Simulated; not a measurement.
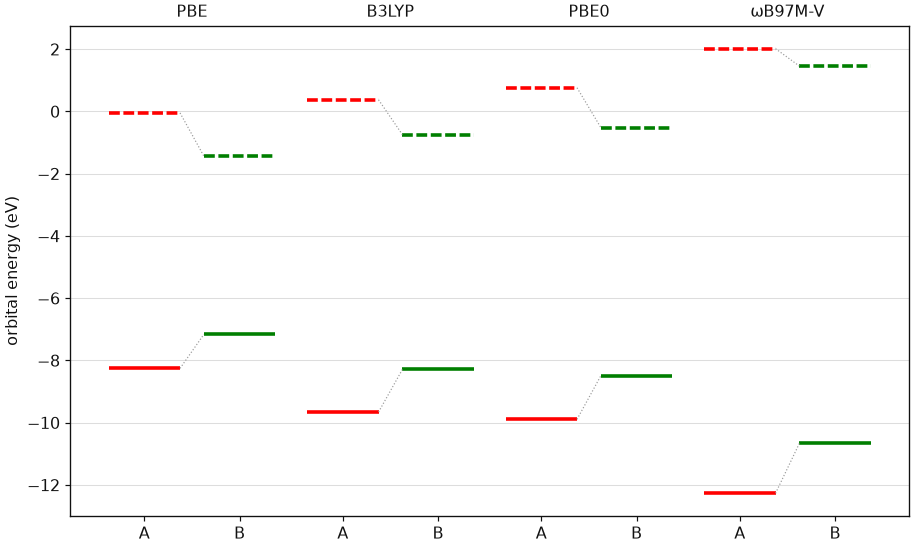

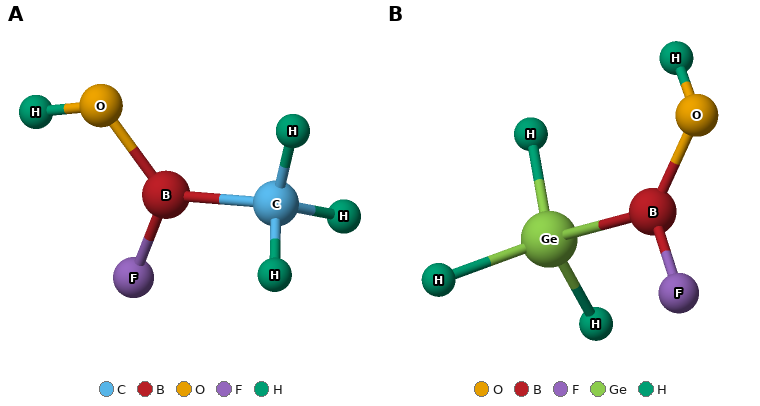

One change: A, CH₄BFO (SMILES CB(O)F), becomes B, BGeH₄OF (SMILES O[B](F)[GeH3]). CH₃ on B is replaced by GeH₃. HOMO (solid) and LUMO (dashed) computed in def2-TZVPP at PBE0-D4/def2-TZVP geometries, both minima by their frequencies, gas phase. Empty levels above zero depend strongly on the basis.

What does the change do to HOMO and LUMO?

Answer. PBE: the HOMO rises by 1.09 eV, the LUMO falls by 1.39 eV, and the separation goes from 8.21 to 5.73 eV. B3LYP: the HOMO rises by 1.37 eV, the LUMO falls by 1.12 eV, and the separation goes from 10.04 to 7.55 eV. PBE0: the HOMO rises by 1.40 eV, the LUMO falls by 1.28 eV, and the separation goes from 10.65 to 7.97 eV. ωB97M-V: the HOMO rises by 1.60 eV, the LUMO falls by 0.56 eV, and the separation goes from 14.29 to 12.13 eV.

Do the functionals agree on the effect?

Answer. They agree on the direction for both levels; the HOMO shift lies between 1.09 and 1.60 eV and the LUMO shift between −1.39 and −0.56 eV, while the separations themselves differ by up to 6.4 eV between functionals.
